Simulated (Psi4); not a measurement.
## CH4Cl2Si: single-point calculation

System: CH4Cl2Si.
Method: TPSSh/def2-TZVPP, RKS (Psi4 1.11).

The geometry comes from this level: PBE0-D4/def2-TZVP.

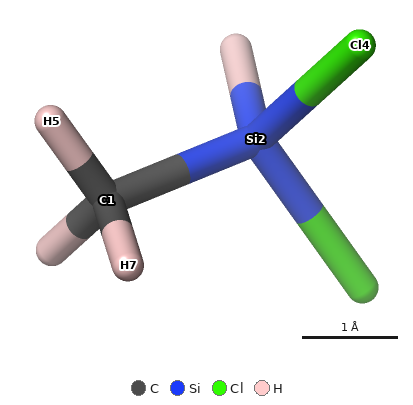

Figure 1. The structure (stick view, seen at a tilt; atoms are numbered from 1 in the order of the input). Bond lengths as drawn: Cl–Si 2.05 Å, C–H 1.09 Å, C–Si 1.85 Å and H–Si 1.48 Å.

The input (ch4cl2si.py)
```python
import psi4

psi4.set_memory(1600000000)
psi4.set_num_threads(1)
psi4.set_output_file('run.log', False)

mol = psi4.geometry("""
0 1
C     -0.168200     1.000100    -0.143000
Si     0.058100    -0.802700     0.188900
Cl     1.964700    -1.153600     0.852700
Cl    -0.248000    -1.870300    -1.533000
H     -1.182600     1.191400    -0.501000
H     -0.003400     1.573900     0.772100
H      0.539900     1.340100    -0.901100
H     -0.868500    -1.335900     1.208600
symmetry c1
""")

psi4.set_options({
    'basis': 'def2-TZVPP',
    'reference': 'rks',
    'scf_type': 'df',
    'level_shift': 0.5,
})

energy_value = psi4.energy("tpssh")
print(f'tpssh energy: {energy_value:.10f} Eh')
```

Run as:
```bash
python ch4cl2si.py
```

The program's output
```
h
    h
    h

    -----------------------------------------------------------------------

    Memory:     1.5 GiB
    Threads:    1
                ecpint, einsums, f̶o̶r̶t̶e̶, gauxc, gcp, g̶d̶m̶a̶, geometric, g̶p̶u̶_̶d̶f̶c̶c̶,
                i̶n̶t̶e̶g̶r̶a̶t̶o̶r̶x̶x̶, i̶p̶i̶, libefp, m̶d̶i̶, m̶p̶2̶d̶, m̶r̶c̶c̶, ooo,
                o̶p̶e̶n̶f̶e̶r̶m̶i̶o̶n̶p̶s̶i̶4̶, pcmsolver, p̶s̶i̶4̶f̶o̶c̶k̶c̶i̶, p̶s̶i̶x̶a̶s̶,
                p̶y̶e̶i̶n̶s̶u̶m̶s̶, r̶e̶s̶p̶, s̶i̶m̶i̶n̶t̶, s̶n̶s̶m̶p̶2̶,
                v̶2̶r̶d̶m̶_̶c̶a̶s̶s̶c̶f̶

   => Loading Basis Set <=

    Name: DEF2-TZVPP
    Role: ORBITAL
    Keyword: BASIS

         ---------------------------------------------------------
                                   SCF
                              RKS Reference
                        1 Threads,   1525 MiB Core
         ---------------------------------------------------------

  ==> Geometry <==

    Molecular point group: c1
    Full point group: C1

    Geometry (in Angstrom), charge = 0, multiplicity = 1:

       Center              X                  Y                   Z               Mass
    ------------   -----------------  -----------------  -----------------  -----------------
         C           -0.678193081833     1.995370468280     0.029339118599    12.000000000000
         SI          -0.451893081833     0.192570468280     0.361239118599    27.976926534650
         CL           1.454706918167    -0.158329531720     1.025039118599    34.968852682000
         CL          -0.757993081833    -0.875029531720    -1.360660881401    34.968852682000
         H           -1.692593081833     2.186670468280    -0.328660881401     1.007825032230
         H           -0.513393081833     2.569170468280     0.944439118599     1.007825032230
         H            0.029906918167     2.335370468280    -0.728760881401     1.007825032230
         H           -1.378493081833    -0.340629531720     1.380939118599     1.007825032230

  Running in c1 symmetry.

  Rotational constants: A =      0.14425  B =      0.08039  C =      0.05647 [cm^-1]
  Rotational constants: A =   4324.51777  B =   2409.96412  C =   1692.83224 [MHz]
  Nuclear repulsion =  273.379759910994323

  Charge       = 0
  Multiplicity = 1
  Electrons    = 58
  Nalpha       = 29
  Nbeta        = 29

  ==> Algorithm <==

  SCF Algorithm Type is DF.
  DIIS enabled.
  MOM disabled.
  Fractional occupation disabled.
  Guess Type is SAD.
  Energy threshold   = 1.00e-06
  Density threshold  = 1.00e-06
  Integral threshold = 1.00e-12

  ==> Primary Basis <==

  Basis Set: DEF2-TZVPP
    Blend: DEF2-TZVPP
    Number of shells: 77
    Number of basis functions: 213
    Number of Cartesian functions: 240
    Spherical Harmonics?: true
    Max angular momentum: 3

  ==> DFT Potential <==

   => LibXC <=

    Version 7.1.2

   => Composite Functional: TPSSH <=

    TPSSh Hyb-GGA Exchange-Correlation Functional

    Deriv               =              1
    GGA                 =           TRUE
    Meta                =           TRUE

    Exchange Hybrid     =           TRUE
    MP2 Hybrid          =          FALSE

   => Exchange Functionals <=

    0.9000   Tao, Perdew, Staroverov & Scuseria

   => Exact (HF) Exchange <=

    0.1000               HF

   => Correlation Functionals <=

    1.0000   Tao, Perdew, Staroverov & Scuseria

   => LibXC Density Thresholds  <==

    XC_HYB_MGGA_XC_TPSSH:  1.00E-15

   => Molecular Quadrature <=

    Radial Scheme          =       TREUTLER
    Pruning Scheme         =           NONE
    Nuclear Scheme         =       TREUTLER

    Blocking Scheme        =         OCTREE
    BS radius alpha        =              1
    Pruning alpha          =              1
    Radial Points          =             75
    Spherical Points       =            302
    Total Points           =         171283
    Total Blocks           =           1351
    Max Points             =            256
    Max Functions          =            198
    Weights Tolerance      =       1.00E-15

   => Loading Basis Set <=

    Name: (DEF2-TZVPP AUX)
    Role: JKFIT
    Keyword: DF_BASIS_SCF

  ==> Integral Setup <==

  DFHelper Memory: AOs need 0.180 GiB; user supplied 0.180 GiB.
  SCF_SUBTYPE=INCORE selected. In-core MEM_DF algorithm will be used.
  Using in-core AOs.

  ==> MemDFJK: Density-Fitted J/K Matrices <==

    J tasked:                   Yes
    K tasked:                   Yes
    wK tasked:                   No
    Memory [MiB]:               184
    Algorithm:                 Core
    Schwarz Cutoff:           1E-12
    Mask sparsity (%):       6.2642
    Fitting Condition:        1E-10

   => Auxiliary Basis Set <=

  Basis Set: (DEF2-TZVPP AUX)
    Blend: DEF2-UNIVERSAL-JKFIT
    Number of shells: 163
    Number of basis functions: 531
    Number of Cartesian functions: 634
    Spherical Harmonics?: true
    Max angular momentum: 4

  Cached 50.0% of DFT collocation blocks in 0.902 [GiB].

  Minimum eigenvalue in the overlap matrix is 4.9148917263E-04.
  Reciprocal condition number of the overlap matrix is 6.6723293038E-05.
    Using symmetric orthogonalization.

  ==> Pre-Iterations <==

  SCF Guess: Superposition of Atomic Densities via on-the-fly atomic UHF (no occupation information).

   -------------------------
    Irrep   Nso     Nmo
   -------------------------
     A        213     213
   -------------------------
    Total     213     213
   -------------------------

  ==> Iterations <==

                           Total Energy        Delta E     RMS |[F,P]|

   @DF-RKS iter SAD: -1250.30856639320154   -1.25031e+03   0.00000e+00
   @DF-RKS iter   1: -1250.30829168627406    2.74707e-04   4.09890e-03 ADIIS/DIIS
   @DF-RKS iter   2: -1250.11072814663680    1.97564e-01   4.39806e-03 ADIIS/DIIS
   @DF-RKS iter   3: -1250.61931874850961   -5.08591e-01   7.43689e-04 ADIIS/DIIS
   @DF-RKS iter   4: -1250.63026646258754   -1.09477e-02   2.67583e-04 ADIIS/DIIS
   @DF-RKS iter   5: -1250.63157722182768   -1.31076e-03   8.51660e-05 DIIS
   @DF-RKS iter   6: -1250.63172312565803   -1.45904e-04   2.00694e-05 DIIS
   @DF-RKS iter   7: -1250.63173120289071   -8.07723e-06   3.38320e-06 DIIS
   @DF-RKS iter   8: -1250.63173138076104   -1.77870e-07   8.00806e-07 DIIS
  Energy and wave function converged.

  ==> Post-Iterations <==

   Electrons on quadrature grid:
      Ntotal   =   57.9999701142 ; deviation = -2.989e-05

    Orbital Energies [Eh]
    ---------------------

    Doubly Occupied:

       1A   -101.373351     2A   -101.373339     3A    -66.046950
       4A    -10.118465     5A     -9.376829     6A     -9.376815
       7A     -7.121919     8A     -7.121905     9A     -7.116860
      10A     -7.116847    11A     -7.116647    12A     -7.116633
      13A     -5.272281    14A     -3.621786    15A     -3.619802
      16A     -3.616745    17A     -0.823935    18A     -0.799472
      19A     -0.704221    20A     -0.509607    21A     -0.424158
      22A     -0.423623    23A     -0.384398    24A     -0.378498
      25A     -0.371288    26A     -0.325595    27A     -0.320779
      28A     -0.309962    29A     -0.300149

    Virtual:

      30A      0.006376    31A      0.013409    32A      0.030984
      33A      0.053638    34A      0.074802    35A      0.083393
      36A      0.093411    37A      0.138893    38A      0.159659
      39A      0.164888    40A      0.180534    41A      0.185099
      42A      0.200821    43A      0.211692    44A      0.224194
      45A      0.237503    46A      0.237818    47A      0.303179
      48A      0.314030    49A      0.334243    50A      0.347387
      51A      0.364094    52A      0.370445    53A      0.400313
      54A      0.405740    55A      0.407746    56A      0.419156
      57A      0.431239    58A      0.433020    59A      0.454313
      60A      0.503400    61A      0.528290    62A      0.533326
      63A      0.560979    64A      0.563950    65A      0.583257
      66A      0.589377    67A      0.624808    68A      0.644570
      69A      0.688293    70A      0.752129    71A      0.761301
      72A      0.823373    73A      0.833212    74A      0.851954
      75A      0.872517    76A      0.896508    77A      0.911055
      78A      0.929918    79A      0.946078    80A      0.993807
      81A      1.051837    82A      1.068809    83A      1.102434
      84A      1.115043    85A      1.151867    86A      1.183410
      87A      1.198879    88A      1.244256    89A      1.256179
      90A      1.261390    91A      1.290858    92A      1.301146
      93A      1.310960    94A      1.321258    95A      1.403764
      96A      1.430049    97A      1.466097    98A      1.480637
      99A      1.511979   100A      1.514580   101A      1.537173
     102A      1.569690   103A      1.601122   104A      1.644090
     105A      1.735925   106A      1.750059   107A      1.775793
     108A      1.799456   109A      1.825377   110A      1.860908
     111A      1.869508   112A      1.887787   113A      1.887967
     114A      1.942820   115A      1.972963   116A      1.992471
     117A      2.081767   118A      2.082036   119A      2.085826
     120A      2.090392   121A      2.138488   122A      2.166213
     123A      2.186944   124A      2.189375   125A      2.221454
     126A      2.242339   127A      2.264821   128A      2.270783
     129A      2.302892   130A      2.314319   131A      2.363005
     132A      2.466575   133A      2.487080   134A      2.549018
     135A      2.586076   136A      2.586870   137A      2.623684
     138A      2.694210   139A      2.752331   140A      2.837080
     141A      2.886625   142A      2.888462   143A      2.908731
     144A      2.972477   145A      2.975187   146A      3.050814
     147A      3.053683   148A      3.156987   149A      3.157364
     150A      3.344366   151A      3.404964   152A      3.423735
     153A      3.437087   154A      3.474430   155A      3.492183
     156A      3.591099   157A      3.595206   158A      3.644642
     159A      3.686532   160A      3.771899   161A      3.862291
     162A      3.903416   163A      3.930243   164A      3.934452
     165A      4.031406   166A      4.041852   167A      4.099574
     168A      4.117382   169A      4.124392   170A      4.172458
     171A      4.203750   172A      4.289541   173A      4.492012
     174A      4.547641   175A      4.596458   176A      4.623846
     177A      4.631734   178A      4.638170   179A      4.987458
     180A      5.032292   181A      5.106072   182A      5.171219
     183A      5.176985   184A      5.196905   185A      5.214345
     186A      5.314355   187A      5.426488   188A      5.429179
     189A      5.666824   190A      5.672496   191A      6.289412
     192A      6.401040   193A      6.716669   194A      8.016275
     195A      8.026484   196A      8.042657   197A      8.050554
     198A      8.101178   199A      8.145393   200A      8.157073
     201A      8.159242   202A      8.170957   203A      8.189358
     204A     10.724602   205A     10.734744   206A     10.740978
     207A     10.765918   208A     10.938729   209A     11.173807
     210A     11.893846   211A     23.445923   212A     24.868126
     213A     25.093054

    Final Occupation by Irrep:
              A
    DOCC [    29 ]
    NA   [    29 ]
    NB   [    29 ]

  @DF-RKS Final Energy: -1250.63173138076104

   => Energetics <=

    Nuclear Repulsion Energy =            273.3797599109943235
    One-Electron Energy =               -2270.8974635294271138
    Two-Electron Energy =                 823.1898934841952951
    DFT Exchange-Correlation Energy =     -76.3039212465235579
    Empirical Dispersion Energy =           0.0000000000000000
    VV10 Nonlocal Energy =                  0.0000000000000000
    Total Energy =                      -1250.6317313807610390

Computation Completed

Properties will be evaluated at   0.000000,   0.000000,   0.000000 [a0]

Properties computed using the SCF density matrix

 Multipole Moments:

 ------------------------------------------------------------------------------------
     Multipole            Electronic (a.u.)      Nuclear  (a.u.)        Total (a.u.)
 ------------------------------------------------------------------------------------

 L = 1.  Multiply by 2.5417464519 to convert [e a0] to [Debye]
 Dipole X            :          3.6008810           -3.9799498           -0.3790688
 Dipole Y            :         -6.6187176            7.2786339            0.6599163
 Dipole Z            :         -1.3508034            1.5037852            0.1529818
 Magnitude           :                                                    0.7762642

 ------------------------------------------------------------------------------------

	total time  =         18 seconds =       0.30 minutes
```

Standard output
```
tpssh energy: -1250.6317313808 Eh
```

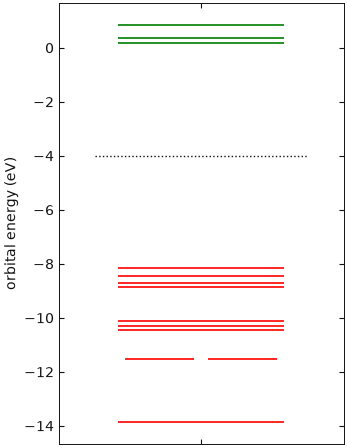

Figure 2. Orbital energies near the frontier; the dotted line parts filled from empty levels, and levels within 0.02 eV of each other stand side by side. Highest filled −8.17 eV, lowest empty 0.17 eV, 8.34 eV apart.

Summary

- outcome: converged
- total energy: −1250.631731 hartree
- basis functions: 213
- HOMO: −8.17 eV
- LUMO: 0.17 eV
- dipole moment: 1.97 D
- hardware: 1 thread of Intel Xeon (Granite Rapids), 16 GiB of memory available, shared host
- wall time: 20 s
- peak memory: 1.3 GiB
